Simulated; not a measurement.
## 1T-IrS2 bilayer (AA) in a perpendicular field

Aim: how the 1T-IrS2 bilayer (AA) screens a field along its normal, and what the field does to its bands. A positive field points along +c.

Program: an electronic-structure code. Level of theory: plane-wave DFT, r2SCAN-D4, built-in PAW. Results are calculated unless marked as measured.

## (1) Set-up

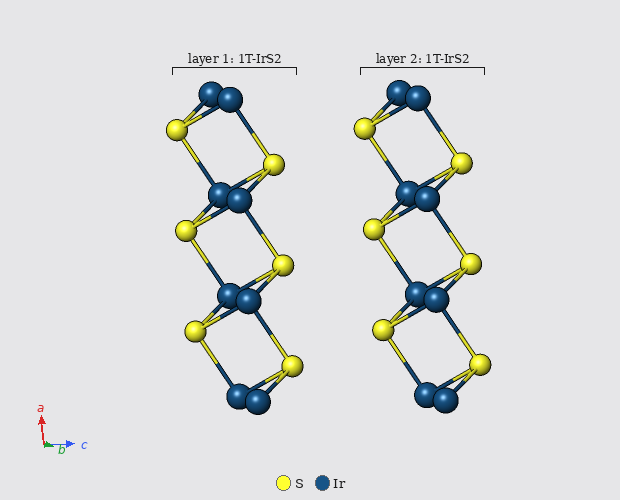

Start, viewed from the side, with the c axis across the page; sulfur yellow, iridium blue. 3×1×1 cells are drawn. Some periodic images of atoms are drawn too.

The cell holds 6 atoms: 4 S and 2 Ir. Its edges and angles: a = 3.352 Å, b = 3.352 Å, c = 47.556 Å, α = 90.0°, β = 90.0°, γ = 120.0°. Regions: layer 1: 1T-IrS2, 3 atoms (2 S and 1 Ir); layer 2: 1T-IrS2, 3 atoms (2 S and 1 Ir). Vacuum lies along c.

## (2) Relaxation

The starting cell is a guess, so the in-plane lattice and the atoms are relaxed first, with the slab cut off from its images along the normal.

Input file input.yaml:

```yaml
crystal:
  lattice:
    - [3.351707, 0.0, 0.0]
    - [-1.6758535, 2.902663408, 0.0]
    - [0.0, 0.0, 47.5555104748]
  atoms:
    - { symbol: S, position: [0.6666666667, 0.3333333333, 0.4132013263] }
    - { symbol: Ir, position: [0.0, 0.0, 0.4408296202], spin: 1.0 }
    - { symbol: S, position: [0.3333333333, 0.6666666667, 0.468457914] }
    - { symbol: S, position: [0.6666666667, 0.3333333333, 0.531542086] }
    - { symbol: Ir, position: [0.0, 0.0, 0.5591703798], spin: -1.0 }
    - { symbol: S, position: [0.3333333333, 0.6666666667, 0.5867986737] }
  periodic: [true, true, false]
magnetization:
  spin_polarized: true
kpoints:
  mp_grid: { grid: [12, 12, 1] }
hamiltonian:
  xc: r2scan
  dispersion: d4
scf:
  occupations: { method: fermi_dirac, width: 0.05 }
  convergence: { dr2_threshold: 1.0e-09 }
relax:
  f_tol: 0.004
  max_steps: 90
  cell: {}
output:
  write_potential: true
  write_density: true
  volumetric_format: npy
```

On the command line:

```bash
dft run input.yaml --threads 4 --pin off --max-ram 12288MiB --backend cpu --events-out ev --progress --plain --runs-dir out
```

Numbers of over 12 decimals in the logs are rounded to 6 here.

The program printed:

```text
Warning: relax.cell: scf.convergence.dr2_threshold = 1e-9 eV is looser than the 1.80037630051e-10 eV advised for a relaxation that steers and ends on the stress (1e-10 eV for each atom of the cell: 6, times the square of relax.cell.stress_2d_tol = 0.05 N/m over 18.3 Å (the atoms' height at the walk's start and 5 Å past either face), 2.739e-2 GPa, over a crystal's default 0.05). What an SCF threshold leaves in a stress goes as its square root, and in the free energy as the threshold itself, and one threshold admits the most on a small cell: [figures from the program's tests cut] Set scf.convergence.dr2_threshold to 1.80037630051e-10 eV or tighter. [rest of the remark cut]
Engine: dft, aarch64-unknown-linux-gnu
Pseudopotentials: kind: paw
Pseudopotential: S, paw, valence charge 6, recommended cutoff 500 eV (meta_gga), S.paw
Pseudopotential: Ir, paw, valence charge 17, recommended cutoff 500 eV (meta_gga), Ir.paw
Functional definition: r2SCAN
  parameter k0 = 0.174
  parameter k1 = 0.065
  parameter a1 = 4.9479
  exchange = r2scan_x(k0 = k0, k1 = k1, a1 = a1)
  correlation = r2scan_c
Crystal: 6 atoms, lattice volume = 462.662 Å³
Basis set: ecut = 500 eV, 11609 PW (Γ), exchange–correlation on 100×100×1440 points (64 copies of the dense FFT grid, shifted against one another)
Bands: 36, of which v1, the nominal top of the filled ones, is band 29 counted from 1 (28 counted from 0)
Symmetry: 6 space group operations
Space group: P3m1 (ITA 156), of the structure as read, at distance tolerance 7.7e-5 Å
Magnetic group: BNS 164.87 (UNI 1317), of the structure as read, at distance tolerance 7.7e-5 Å
k-points: 19 of 144 (time reversal used)
Non-local potential: S, projectors of the file, l = 0: 2, l = 1: 2, l = 2: 2
Non-local potential: Ir, projectors of the file, l = 0: 3, l = 1: 2, l = 2: 2, l = 3: 1
PAW form: soft (Blöchl's): semilocal exchange-correlation on the pseudo side does not see the compensation charge
PAW frozen core: S, regenerated for the run's functional (the file was generated under x = pbe(κ = 0.804, μ = 0.219515), c = pbe(β = 0.066725))
PAW frozen core: Ir, regenerated for the run's functional (the file was generated under x = pbe(κ = 0.804, μ = 0.219515), c = pbe(β = 0.066725))
PAW one-centre angular grid: S, 302 points (default); XC on 160 Gauss nodes
PAW one-centre angular grid: Ir, 590 points (default); XC on 160 Gauss nodes
Initial density: superposition of atomic densities (neutral atoms: chi_scale 0, normalization atom)
Starting moments: Σ|m| = 2 μB on 2 of 6 sites
Starting magnetic order: antiferromagnet; an inversion exchanges its spin sublattices: spin-degenerate at every k-point
Initial wavefunctions: pseudopotential atomic-orbital guess
Functional: x = r2scan, c = r2scan; τ floored in thin density (d = 2e-4 eV/Å³)
iter 1 solved again at ethr=1.90e-3 eV; its pass at ethr=3.10e-3 eV (dr2=1.10e0 eV) is discarded
SCF iter   1: F=—  HF=-27522.034581 eV  |F-HF|=—  |Δ(HF+E_count)|=         —  Δρ=1.28e-2 (↑1.28e-2 ↓1.28e-2)  dr2=1.16e0  dr2_τ=5.96e-2  dr2_m=6.35e-2  M=-0.001 μB ∫|m|=1.724 μB  β_m=0.30  ethr=1.90e-3  ⟨swp⟩=3.2  Hψ=14028  notcnv=0
Mixer restart at iter 1: flushing history
preconditioner: auto → LDOS  [metal: Δε(μ)=0.081 eV  Ē_g=9.334 eV  σ=0.050 eV  W_gap=0.36  n_scr=28 (ndim 8)  ℏωp=11.2 eV  f_vac=0.747  D(μ)=3.83/eV (n_scr^D=18)]
spin=Collinear: LDOS preconditioning applied to the charge; magnetization (m = ρ↑ − ρ↓) channel mixes plain (no charge-response kernel on spin).
SCF iter   2: F=—  HF=-27522.392532 eV  |F-HF|=—  |Δ(HF+E_count)|=   3.58e-1  Δρ=9.31e-3 (↑9.31e-3 ↓9.31e-3)  dr2=5.50e-1  dr2_τ=8.24e-3  dr2_m=3.71e-2  M=0.000 μB ∫|m|=1.729 μB  β_m=0.30  ethr=1.90e-3  ⟨swp⟩=3.0  Hψ=2872  notcnv=0  defer=8  κ⁻¹=1.0e0(r=1)
SCF iter   3: F=—  HF=-27522.823769 eV  |F-HF|=—  |Δ(HF+E_count)|=   4.31e-1  Δρ=4.98e-3 (↑4.98e-3 ↓4.97e-3)  dr2=1.77e-1  dr2_τ=2.53e-3  dr2_m=2.19e-2  M=0.000 μB ∫|m|=1.679 μB  β_m=0.30  ethr=9.49e-4  ⟨swp⟩=2.7  Hψ=2565  notcnv=0  defer=76  κ⁻¹=1.9e-1(r=2)
SCF iter   4: F=—  HF=-27523.020684 eV  |F-HF|=—  |Δ(HF+E_count)|=         —  Δρ=3.01e-3 (↑3.01e-3 ↓3.01e-3)  dr2=1.03e-2  dr2_τ=2.40e-3  dr2_m=3.60e-2  M=0.000 μB ∫|m|=1.433 μB  β_m=0.30  ethr=3.05e-4  ⟨swp⟩=3.4  Hψ=2838  notcnv=0  defer=76  κ⁻¹=1.9e-1(r=2)
SCF iter   5: F=—  HF=-27523.025187 eV  |F-HF|=—  |Δ(HF+E_count)|=   4.50e-3  Δρ=2.27e-3 (↑2.27e-3 ↓2.27e-3)  dr2=4.21e-3  dr2_τ=1.83e-4  dr2_m=2.09e-2  M=0.000 μB ∫|m|=1.403 μB  β_m=0.30  ethr=1.77e-5  ⟨swp⟩=3.2  Hψ=2901  notcnv=0  defer=76  κ⁻¹=1.5e-2(r=3)
SCF iter   6: F=—  HF=-27523.032797 eV  |F-HF|=—  |Δ(HF+E_count)|=   7.61e-3  Δρ=9.95e-4 (↑9.95e-4 ↓9.94e-4)  dr2=6.08e-4  dr2_τ=6.85e-5  dr2_m=3.99e-3  M=-0.000 μB ∫|m|=1.328 μB  β_m=0.30  ethr=7.26e-6  ⟨swp⟩=2.8  Hψ=3074  notcnv=0  defer=76  κ⁻¹=3.6e-3(r=4)
SCF iter   7: F=—  HF=-27523.035210 eV  |F-HF|=—  |Δ(HF+E_count)|=   2.41e-3  Δρ=3.90e-4 (↑3.90e-4 ↓3.90e-4)  dr2=4.71e-4  dr2_τ=2.00e-5  dr2_m=5.18e-4  M=0.000 μB ∫|m|=1.269 μB  β_m=0.30  ethr=1.05e-6  ⟨swp⟩=3.3  Hψ=3459  notcnv=0  defer=76  κ⁻¹=1.1e-3(r=5)
SCF iter   8: F=—  HF=-27523.036024 eV  |F-HF|=—  |Δ(HF+E_count)|=   8.14e-4  Δρ=2.79e-4 (↑2.79e-4 ↓2.79e-4)  dr2=2.54e-4  dr2_τ=5.63e-6  dr2_m=2.84e-4  M=0.000 μB ∫|m|=1.249 μB  β_m=0.30  ethr=8.13e-7  ⟨swp⟩=2.9  Hψ=2663  notcnv=0  defer=76  κ⁻¹=1.2e-4(r=6)
SCF iter   9: F=—  HF=-27523.036324 eV  |F-HF|=—  |Δ(HF+E_count)|=   2.99e-4  Δρ=1.37e-4 (↑1.37e-4 ↓1.37e-4)  dr2=7.17e-5  dr2_τ=3.21e-6  dr2_m=6.29e-5  M=0.000 μB ∫|m|=1.211 μB  β_m=0.30  ethr=4.38e-7  ⟨swp⟩=2.5  Hψ=2721  notcnv=0  defer=76  κ⁻¹=1.8e-5(r=7)
SCF iter  10: F=—  HF=-27523.036422 eV  |F-HF|=—  |Δ(HF+E_count)|=   9.86e-5  Δρ=8.13e-5 (↑8.13e-5 ↓8.13e-5)  dr2=6.87e-6  dr2_τ=8.38e-7  dr2_m=2.42e-5  M=0.000 μB ∫|m|=1.189 μB  β_m=0.30  ethr=1.24e-7  ⟨swp⟩=3.0  Hψ=3191  notcnv=0  defer=76  κ⁻¹=4.9e-6(r=8)
SCF iter  11: F=—  HF=-27523.036467 eV  |F-HF|=—  |Δ(HF+E_count)|=   4.47e-5  Δρ=3.87e-5 (↑3.86e-5 ↓3.87e-5)  dr2=7.63e-6  dr2_τ=2.28e-7  dr2_m=5.27e-6  M=0.000 μB ∫|m|=1.163 μB  β_m=0.30  ethr=1.18e-8  ⟨swp⟩=4.6  Hψ=4229  notcnv=0  defer=76  κ⁻¹=4.4e-6(r=8)
SCF iter  12: F=—  HF=-27523.036470 eV  |F-HF|=—  |Δ(HF+E_count)|=   2.78e-6  Δρ=2.41e-5 (↑2.40e-5 ↓2.41e-5)  dr2=8.49e-7  dr2_τ=3.50e-8  dr2_m=2.15e-6  M=0.000 μB ∫|m|=1.161 μB  β_m=0.30  ethr=1.18e-8  ⟨swp⟩=3.0  Hψ=2883  notcnv=0  defer=76  κ⁻¹=2.1e-5(r=8)
[...]
SCF iter   7: F=—  HF=-27523.525511 eV  |F-HF|=—  |Δ(HF+E_count)|=   5.37e-6  Δρ=4.11e-7 (↑4.11e-7 ↓4.10e-7)  dr2=9.48e-9  dr2_τ=8.72e-11  dr2_m=2.47e-12  M=-0.000 μB ∫|m|=0.000 μB  β_m=0.36  ethr=7.81e-11  ⟨swp⟩=4.4  Hψ=3726  notcnv=0  κ⁻¹=2.6e-5(r=6)
SCF iter   8: F=—  HF=-27523.525511 eV  |F-HF|=—  |Δ(HF+E_count)|=   9.53e-8  Δρ=4.11e-7 (↑4.09e-7 ↓4.11e-7)  dr2=1.50e-9  dr2_τ=9.93e-11  dr2_m=1.35e-12  M=-0.000 μB ∫|m|=0.000 μB  β_m=0.30  ethr=1.63e-11  ⟨swp⟩=2.8  Hψ=2609  notcnv=0  κ⁻¹=8.9e-6(r=7)
SCF iter   9: F=—  HF=-27523.525511 eV  |F-HF|=—  |Δ(HF+E_count)|=   2.05e-7  Δρ=1.71e-7 (↑1.71e-7 ↓1.71e-7)  dr2=2.70e-10  dr2_τ=4.83e-12  dr2_m=8.06e-13  M=-0.000 μB ∫|m|=0.000 μB  β_m=0.30  ethr=2.58e-12  ⟨swp⟩=3.6  Hψ=3057  notcnv=0  κ⁻¹=2.1e-6(r=8)
iter 10 met the thresholds in force, and the SCF goes on: an eigenvalue changes by 2.30 meV, over its tolerance of 1.04 meV (output.eigenvalues, Limitations)
SCF iter  10: F=-27523.525511 eV  HF=-27523.525511 eV  |F-HF|=4.85e-9  |Δ(HF+E_count)|=   1.30e-9  Δρ=7.77e-8 (↑7.77e-8 ↓7.75e-8)  dr2=1.19e-10  dr2_τ=4.08e-12  dr2_m=3.20e-13  M=-0.000 μB ∫|m|=0.000 μB  β_m=1.00  ethr=1.00e-12  ⟨swp⟩=14.1  Hψ=11673  notcnv=0  κ⁻¹=2.6e-6(r=8)
iter 11 met the thresholds in force, and the SCF goes on: an eigenvalue changes by 2.07 meV, over its tolerance of 1.01 meV (output.eigenvalues, Limitations)
SCF iter  11: F=-27523.525511 eV  HF=-27523.525511 eV  |F-HF|=2.75e-9  |Δ(HF+E_count)|=   2.31e-9  Δρ=3.20e-8 (↑3.20e-8 ↓3.18e-8)  dr2=1.05e-11  dr2_τ=1.11e-12  dr2_m=1.29e-13  M=-0.000 μB ∫|m|=0.000 μB  β_m=1.00  ethr=1.00e-12  ⟨swp⟩=7.8  Hψ=8295  notcnv=0
Mixer restart at iter 11: flushing history
SCF iter  12: F=-27523.525511 eV  HF=-27523.525511 eV  |F-HF|=1.75e-10  |Δ(HF+E_count)|=   2.66e-9  Δρ=8.64e-8 (↑8.64e-8 ↓8.58e-8)  dr2=3.78e-10  dr2_τ=6.80e-12  dr2_m=5.79e-14  M=-0.000 μB ∫|m|=0.000 μB  ethr=1.00e-12  ⟨swp⟩=9.6  Hψ=9346  notcnv=0
the starting moments were not kept: the SCF closed with an absolute magnetisation of 3.5e-6 μB, where they sum to 2 μB in size (2 sites). That is at most 0.1 of that sum. Measured as dr2_m measures the in/out step, that magnetisation stands 1.1e-12 eV from none, at or under the dr2_threshold of 1.0e-9 eV: it is no larger than a step whose dr2_m would equal this threshold.
SCF 8 converged in 12 iterations: F = -27523.525511 eV  dr2 = 3.78e-10
relax step   8: F+E_penalty+E_count = -27523.52551080 eV  Δ(F+E_penalty+E_count) = -3.586e-3 eV  max|allowed force component| = 2.055e-3 eV/Å  Δτ_max = 0.0000 Å  P = +0.024 N/m  Ω = 506.671 Å³  fix = [c, alpha, beta]  reactions: c +0.000 N/m  stress off target by 2.37e-2 N/m on what of the cell is left free  SCF on the basis re-selected at this cell (its energy is not comparable with the rows above)  (12 SCF iters)
basis re-selected at this cell: Δ(F+E_penalty+E_count) = -3.586e-3 eV, ΔP = +0.013 N/m vs the last step (what re-selecting the basis moved, of the pressure what is left beyond the Pulay correction that the steps carried, after the strain that the cell walked since its last selection, with what the two solves' SCF thresholds leave and, on support functions, any second-order correction that the steps lacked; it is no measure of the basis error at this ecutwfc). The dense FFT grid was sized anew with the basis: this SCF ran on 27×27×360 points, the steps before it on 25×25×360, so part of this shift can come from that change (see relax.cell in the input reference). [rest of the remark cut]
WARN: The output density's exchange-correlation potential varies sharply where the density is thin. Do not read a vacuum level from v_tot or v_xc, or from such a field of the output density. On a cell that repeats whose density bears no net charge and no dipole along the vacuum's axis use v_es (v_loc + v_h of the components); under efield.dipole_correction with no amplitude use v_es + v_field, which holds any externa [...]
SCF converged after 12 iterations
Stability not checked: this state was not tested for a lower state beside it, because the mixer in use, unlike msr1, does not test its closes by its own steps (another_mixer; see scf.mixing.algorithm and scf.lower_state_search)
an eigenvalue changed by more than its tolerance at an iteration that met the thresholds in force, so the SCF went on 2 times, its first undamped step at iteration 11: the last check found none over its tolerance
Magnetization: -0.0000 μB (29.0000 up, 29.0000 down)
Absolute magnetization: 0.0000 μB (∫|ρ↑−ρ↓|, with the PAW one-centre terms)
Spin contamination: 0.0000 ħ² per cell (⟨S²⟩ above its minimum at these occupations)
Per-site moments (μB) at R_I (Å): [(-3.5533374274809946e-7, 0.975301), (-7.750353311172129e-7, 0.974895), (-2.4849438728705566e-7, 0.974895), (2.4176110107048086e-7, 0.974895), (7.474008208205377e-7, 0.974895), (3.4442021254600997e-7, 0.975301)]
Free energy (F): -27523.525511 eV
Harris-Foulkes:  -27523.525511 eV  (|F-HF|=1.75e-10)
Internal energy: -27523.480271 eV  (E = F + TS)
E sigma→0 (E₀):  -27523.502891 eV
Entropy (-TS):   -0.045240 eV (-7.540 meV/atom)
Fermi energy:    -6.082448 eV
--- Per-component energies (eV) ---
  E_band       = -1553.763101
  E_kinetic    = 1674.397097
  E_local      = -259331.483973  (includes V_loc(G=0)·N_el)
  E_nonlocal   = 262.074170
  E_hartree    = 128662.764212
  E_xc         = -876.266850
  E_vxc        = -1043.290737  (∫ρ·V_xc dr)
  E_paw        = -20937.707960  (= ΣΔE_a)
  E_vpaw       = -500.360183  (= ΣTr[D̂ρ^β])
  E_aug_tail   = -0.000021  (compensation charges beyond the density's cutoff)
  E_vtau       = 59.376270  (kinetic-family band-sum trace: ∫τ·v_τ [+ j·A + Jᵃ·Aᵃ] dr)
  E_ewald      = 123024.640929
  E_disp       = -0.825021  (pairwise vdW)
  E_core_change = -1.072854  (= ΣΔE_core)
  E_smearing   = -0.045240  (= −TS)
  E_closure    = -0.000000  (closes the sum)
  Σ components = -27523.525511   (vs F -27523.525511, Δ=0.00e0)
--- Forces (eV/Å), atoms counted from 1 ---
  atom   1  S      0.00000000    -0.00000000     0.00088420
  atom   2  Ir    -0.00000000     0.00000000    -0.00205395
  atom   3  S     -0.00000000     0.00000000     0.00092713
  atom   4  S      0.00000000    -0.00000000    -0.00092782
  atom   5  Ir     0.00000000    -0.00000000     0.00205531
  atom   6  S     -0.00000000     0.00000000    -0.00088470
  max |Σ_I F_I| component: 1.78e-7 eV/Å
--- 2D stress c σ (N/m, compression-positive) ---
        0.023679      -0.000000      -0.000000
       -0.000000       0.023679       0.000000
       -0.000000       0.000000       0.000000
  P = ½ c Tr σ = 0.0237 N/m
--- Band table (eV; the first three rows and the last of 38) ---
  k-point 0 ↑: bands = [... 25 lower, -6.7378, -6.6938, -6.6938, -6.5191, -5.6857, -2.4492, -2.4492, -1.9326, ... 3 higher]
  k-point 1 ↑: bands = [... 25 lower, -6.7425, -6.5874, -6.5427, -6.1270, -5.3836, -2.8744, -2.6050, -2.3945, ... 3 higher]
  k-point 2 ↑: bands = [... 25 lower, -6.5070, -6.4854, -6.3000, -5.9242, -5.2552, -3.3089, -3.1533, -2.8790, ... 3 higher]
  k-point 18 ↓: bands = [... 25 lower, -7.9631, -6.5020, -6.5020, -6.2167, -6.2167, -3.4238, -3.4238, -2.6838, ... 3 higher]
  the weakly bound empty levels are not read free of the cell's end (no_gap_told)
--- Relaxed structure (7 steps of the walk, 6 accepted, 1 SCFs on fresh bases) ---
  F+E_penalty+E_count = -27523.52551080 eV   max|allowed force component| = 2.055e-3 eV/Å   (the final SCF, on the basis selected at the relaxed cell)
  cell:  # Å, volume = 506.6710 Å³
    - [3.507497, 5.765386620140209e-18, 0]
    - [-1.753748, 3.037581, 0]
    - [0, 0, 47.5555104748]
  atoms:
    - { symbol: S, position: [0.666667, 0.333333, 0.423599] }
    - { symbol: Ir, position: [1.3282614172102246e-17, 0, 0.449262] }
    - { symbol: S, position: [0.333333, 0.666667, 0.474884] }
    - { symbol: S, position: [0.666667, 0.333333, 0.525116] }
    - { symbol: Ir, position: [-1.3282614414834492e-17, 0, 0.550738] }
    - { symbol: S, position: [0.333333, 0.666667, 0.576401] }
```

The job ended after 10 min (4 threads of Arm Neoverse V1, shared host; peak memory 2.1 GiB; 40 min of CPU time).

Relaxation path:

```csv
step,energy less that of the first step (eV),largest force component (eV/Å),volume (Å³)
1,0.0000,0.2445,462.66
2,-0.3778,0.1995,500.77
3,-0.4683,0.1069,505.42
4,-0.4569,0.2436,506.27
5,-0.4838,0.1126,506.64
6,-0.4847,0.0740,506.64
7,-0.4855,0.0021,506.67
8*,-0.4890,0.0021,506.67
```

Relaxation steps marked * repeat the geometry before them on a plane-wave basis chosen anew for their cell, so energy and pressure can jump there. Relaxation step 4 was tried and not accepted.

Forces are held to the 6 operations that the run works with; a distortion that breaks them can't arise in this run.

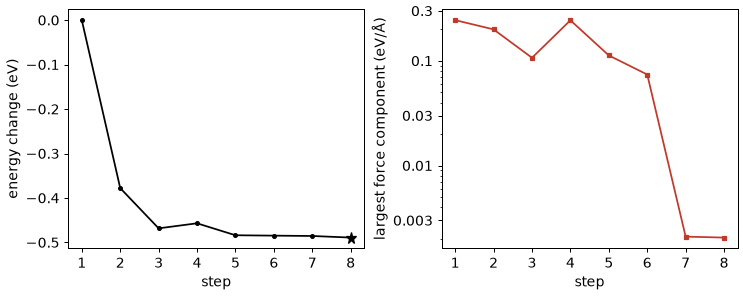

Energy and largest force along the relaxation. Stars mark steps on a basis chosen anew.

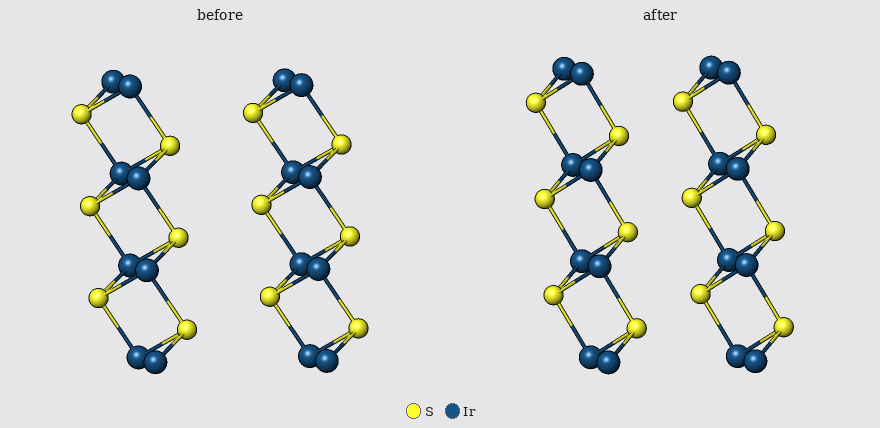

Before and after, at one scale.

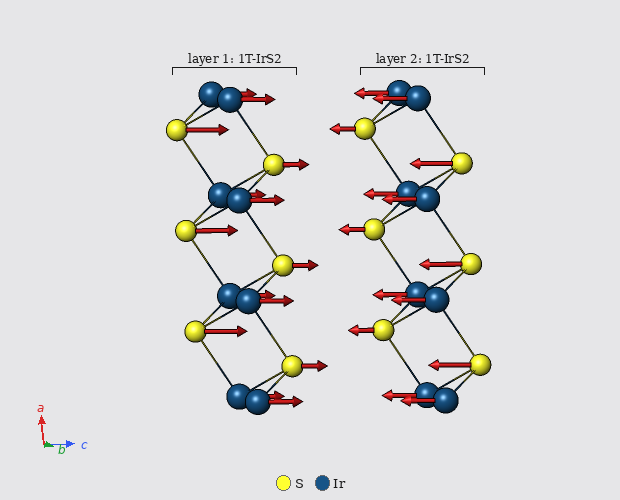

Displacements in the relaxation, exaggerated, measured against the changing cell; the longest in the cell stands for 0.49 Å. 3×1×1 cells are drawn. Some periodic images of atoms are drawn too.

```csv
cell as run,before,after,change
a (Å),3.352,3.507,+4.6 %
b (Å),3.352,3.507,+4.6 %
```

The atoms that moved most (Å, along periodic axes as changes of fractional coordinates times the final cell, across vacuum about the mean position):

```csv
atom,dx,dy,dz,length
S1,0.000,0.000,0.494,0.494
S6,0.000,0.000,-0.494,0.494
Ir5,0.000,0.000,-0.401,0.401
Ir2,0.000,0.000,0.401,0.401
S3,0.000,0.000,0.306,0.306
S4,0.000,0.000,-0.306,0.306
```

Final coordinates:

```xyz
6
Lattice="3.5075 0.0000 0.0000 -1.7537 3.0376 0.0000 0.0000 0.0000 47.5555" Properties=species:S:1:pos:R:3
S     1.7537    1.0125   20.1445
Ir    0.0000    0.0000   21.3649
S     0.0000    2.0251   22.5834
S     1.7537    1.0125   24.9721
Ir    0.0000    0.0000   26.1906
S     0.0000    2.0251   27.4110
```

This step gave:

| Item | Value |
| --- | --- |
| energy at zero smearing | -27523.5029 eV |

The lattice constant a goes from 3.352 to 3.507 Å.

[end of part 1 of 3]

[Logs are printed without paths, hosts, clocks, repeated set-up lines and the standing remarks that a program may print on its own settings, such as how far it seeks lower states.]

[Hosts, paths, dates, database ids (printed as entryN), source tags and the programs' standing remarks are cut or masked in the printed files.]

[Maps of the electrostatic potential energy from the program leave out the sawtooth potential of an applied field or a dipole correction, so their vacuum need not be flat; planar profiles and work functions include it.]
